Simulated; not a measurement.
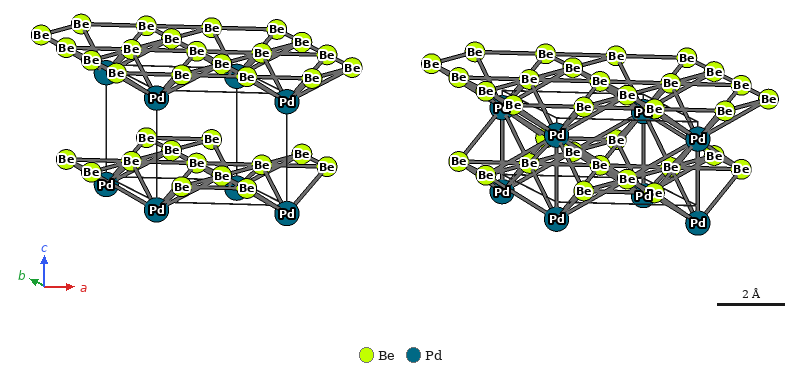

Two geometries of a crystal of Be3Pd (built on the random type) (coarse preliminary run), drawn at one scale. One is the start of a relaxation, the other its converged end. A ball-and-stick model of the cell of the calculation, seen slightly off an axis.

Level of theory: DFT PBE, scalar-relativistic, plane waves, PAW. Set-up: plane-wave cutoff 420 eV; k-point mesh 6 × 6 × 6; occupations gaussian; smearing width 0.1 eV; no spin polarisation; cell and atoms relaxed; force threshold 0.04 eV/Å; at most 70 steps.

> Which geometry has the lower energy?

The right one is the relaxed one. Case: random cell with space group P6mm (No. 183). The energy falls by 1.714 eV per cell of the calculation in 7 accepted moves (8 points after the start). Largest force component: 1.5 eV/Å at the start, 0.00051 eV/Å at the end. The pressure goes from 8.68 to 0.13 GPa. The SCF was repeated once at an unchanged geometry on a basis and grid sized afresh for the cell, which shifted the energy by 1.1 meV per cell of the calculation at most. The atom that moves furthest relative to the cell is the Pd atom (0.35 Å along −c). By element the largest moves are Pd 0.35 Å, Be 0.12 Å. The volume changes by −11.8 %, with a = b 3.977 → 4.310 Å (+8.4 %), c 3.457 → 2.596 Å (−24.9 %). Some distances before and after: Pd–Pd 3.457 → 2.596 Å, Be–Pd 3.075 → 2.516 Å, Be–Pd 2.278 → 2.516 Å, Be–Be 1.988 → 2.155 Å. Among the angles between lasting bonds that change: Pd–Be–Pd 121.6° → 117.9°, Be–Pd–Be 121.6° → 117.9°, Be–Pd–Be 98.2° → 95.8°. The space group (tolerance 0.01 Å) goes from P6mm (No. 183) to P6/mmm (No. 191). Cost: 10 s on 1 thread of Intel(R) Xeon(R) 6975P-C (Granite Rapids) (shared host), peak memory 0.35 GiB.
